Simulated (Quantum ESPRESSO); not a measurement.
# SnS: electron bands

A single layer of SnS with a rectangular cell, 2.8 Å from its lowest to its highest nuclei, with a = 4.294 Å and b = 4.084 Å in the plane. The bands below were computed with PBE in Quantum ESPRESSO (a plane-wave cutoff of 1143 eV). Dots are the computed points. Zero is the top of the valence band.

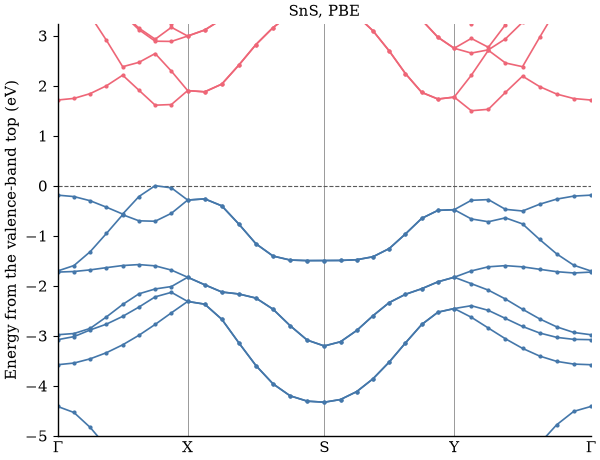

## Questions

1. Where on the path does the valence band peak?
2. Where is the bottom of the conduction band?
3. Is the gap on this path direct, and how large is it?

## Answers

1. Between X and Γ (about 25 % of the way from X).
2. Between Y and Γ (about 13 % of the way from Y).
3. Indirect, 1.50 eV; the smallest vertical gap is 1.61 eV.

PBE as a rule gives too small a gap, so the measured one is probably larger. Spin–orbit coupling is left out.

Measured cost of this study's runs, whether or not they are used above (Quantum ESPRESSO's pw.x, PBE, SnS, 4 atoms, cutoff 84 Ry), all on 8 MPI ranks of Arm Neoverse V2, shared host:

| run | k-mesh | wall time |
| --- | --- | --- |
| SCF | 8×8×1 | 43 s |
| bands at fixed density | – | 14 s |

Each time is that of one step. Some steps read the files of earlier runs, which need not all be listed here.

[This study's Quantum ESPRESSO runs used version 7.5.]
